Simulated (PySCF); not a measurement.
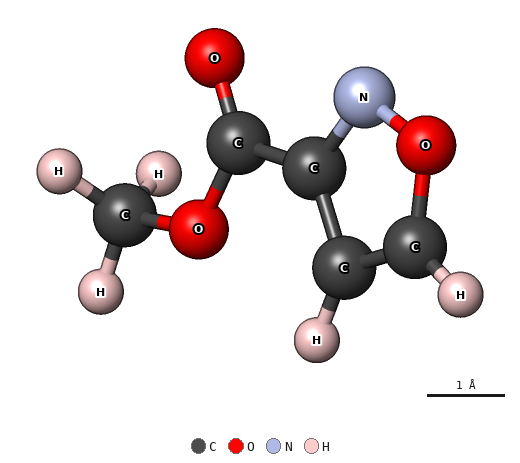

Fig. 1: The structure (ball-and-stick view, seen at a tilt).

C5H5NO3: NMR shielding calculation

C5H5NO3, SMILES COC(=O)c1ccon1, computed with GIAO PBE0/pcSseg-1 NMR shielding, non-relativistic, gas phase (PySCF 2.14.0).

The geometry comes from this level: GFN2-xTB, NEB image 8 of 0 to 8. It belongs to a series of runs on one base structure; here: NEB image 8 of 0 to 8. Figures and captions count atoms from 1; the log counts them from 0 in places.

### The input
```
{"job": {"kind": "nmr", "xc": "PBE0", "basis": "pcSseg-1", "pop": false}, "charge": 0, "multiplicity": 1}
C      2.672700     0.361500     0.038300
O      1.255500     0.433100    -0.036600
C      0.604100    -0.719700     0.182900
O      1.148800    -1.759700     0.431600
C     -0.856100    -0.509100     0.071000
C     -1.534700     0.706500    -0.220900
C     -2.845600     0.340500    -0.202100
O     -2.942000    -0.963900     0.073300
N     -1.720800    -1.481500     0.240100
H      3.039200     1.365000    -0.161900
H      3.055300    -0.343200    -0.703200
H      2.982600     0.028600     1.031100
H     -1.100300     1.664100    -0.406900
H     -3.759300     0.877500    -0.358900
```

The first line tells a small driver script what to run in PySCF; the rest is the geometry in Å.

Machine: 1 CPU thread, shared host.

Run as:
```bash
OMP_NUM_THREADS=1 python <driver script> task.json out
```

### What the program printed
```
coarse grid: 12856 points
cycle   1  E = -473.0956404581  dE =  1.922e+00  |g| = 9.215e-01  |ddm| = 3.667e+00
cycle   2  E = -472.7242829542  dE =  3.714e-01  |g| = 1.684e+00  |ddm| = 1.982e+00
cycle   3  E = -473.2377693192  dE = -5.135e-01  |g| = 2.947e-01  |ddm| = 1.485e+00
cycle   4  E = -473.2520394617  dE = -1.427e-02  |g| = 1.156e-01  |ddm| = 2.699e-01
cycle   5  E = -473.2544288262  dE = -2.389e-03  |g| = 1.939e-02  |ddm| = 8.775e-02
cycle   6  E = -473.2544723974  dE = -4.357e-05  |g| = 1.351e-02  |ddm| = 2.511e-02
cycle   7  E = -473.2545101674  dE = -3.777e-05  |g| = 2.460e-03  |ddm| = 1.086e-02
cycle   8  E = -473.2545113441  dE = -1.177e-06  |g| = 7.852e-04  |ddm| = 2.072e-03
final grid: 127520 points
cycle   9  E = -473.3376072372  dE = -1.468e-05  |g| = 1.593e-02  |ddm| = 3.064e-02
cycle  10  E = -473.3375210020  dE =  8.624e-05  |g| = 2.713e-02  |ddm| = 2.654e-02
cycle  11  E = -473.3376500450  dE = -1.290e-04  |g| = 3.489e-03  |ddm| = 1.809e-02
cycle  12  E = -473.3376525057  dE = -2.461e-06  |g| = 4.970e-04  |ddm| = 2.560e-03
cycle  13  E = -473.3376525471  dE = -4.143e-08  |g| = 2.097e-04  |ddm| = 4.836e-04
cycle  14  E = -473.3376525546  dE = -7.447e-09  |g| = 9.066e-05  |ddm| = 2.272e-04
cycle  15  E = -473.3376525563  dE = -1.671e-09  |g| = 2.037e-05  |ddm| = 8.052e-05
cycle  16  E = -473.3376525563  dE = -7.549e-11  |g| = 5.950e-06  |ddm| = 1.810e-05
```

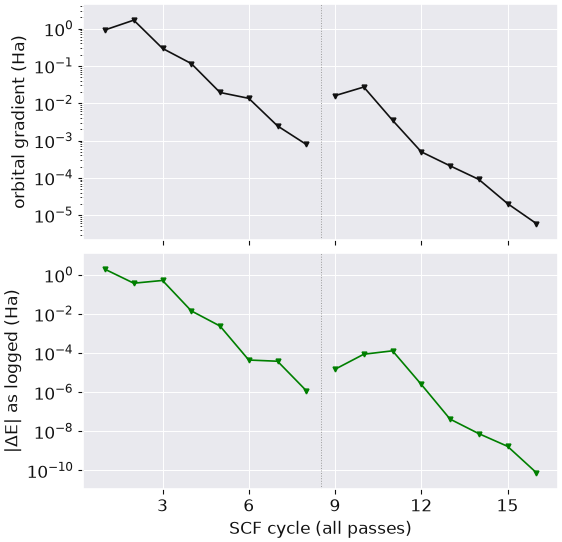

Fig. 2: Convergence of the self-consistent field: orbital gradient and size of the energy change against the SCF cycle. The dotted line marks the change from a coarse to the final integration grid. The first 8 cycles use a coarse grid, the final grid takes over at cycle 9, and the field converges after 16 cycles in all.

```
converged SCF energy = -473.3376525563

GIAO shielding tensors (ppm)
atom      isotropic    diamagn.    paramagn.     s11        s22        s33       span
  0 C      132.534     242.156    -109.622    102.571    117.564    177.467     74.896
  1 O      142.587     403.132    -260.545    -43.800    227.163    244.397    288.197
  2 C       20.622     249.430    -228.809    -80.556     70.827     71.594    152.150
  3 O     -102.745     400.367    -503.112   -384.206   -253.677    329.648    713.853
  4 C       26.931     250.895    -223.964    -72.938     41.188    112.542    185.479
  5 C       71.992     250.772    -178.780     -7.450     67.598    155.828    163.278
  6 C       21.053     254.856    -233.803    -65.998     19.491    109.664    175.662
  7 O      -79.208     396.818    -476.026   -213.703   -186.391    162.469    376.172
  8 N     -176.553     317.763    -494.316   -470.415   -143.000     83.756    554.171
  9 H       27.726      27.932      -0.205     23.817     26.384     32.977      9.160
 10 H       27.460      27.699      -0.239     23.806     25.252     33.321      9.515
 11 H       27.452      27.694      -0.242     23.802     25.246     33.309      9.507
 12 H       24.757      31.725      -6.969     21.958     24.713     27.599      5.641
 13 H       23.056      28.850      -5.793     21.320     22.875     24.975      3.655
```

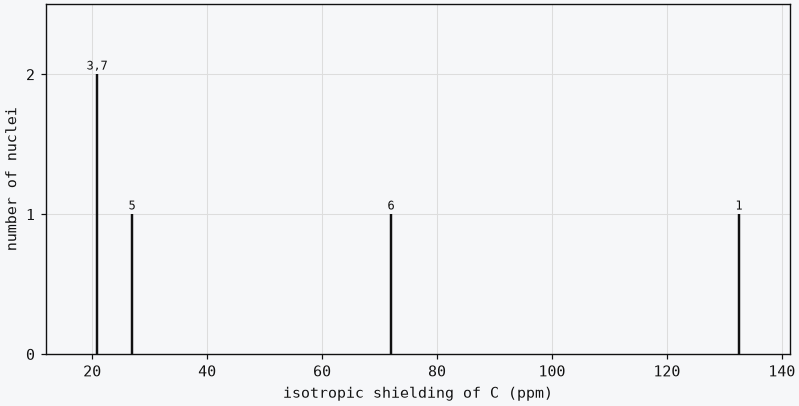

Fig. 3: Isotropic shieldings of the carbon nuclei in this fixed geometry, labelled by atom number; shielding grows to the right, so chemical shift grows to the left. The least shielded is C3 (20.6 ppm), the most shielded C1 (132.5 ppm).

### Summary

| quantity | value |
| --- | --- |
| outcome | converged |
| total energy | −473.337653 hartree |
| HOMO | −8.19 eV |
| LUMO | −1.50 eV |
| dipole moment | 4.68 D |
| isotropic shielding, C | 20.6 to 132.5 ppm |
| isotropic shielding, O | −102.7 to 142.6 ppm |
| isotropic shielding, N | −176.6 ppm |
| isotropic shielding, H | 23.1 to 27.7 ppm |
| wall time | 64 s |
| peak memory | 0.82 GiB |

Hardware used: one thread of Intel Xeon at 2.5 GHz. The machine was shared with other jobs.
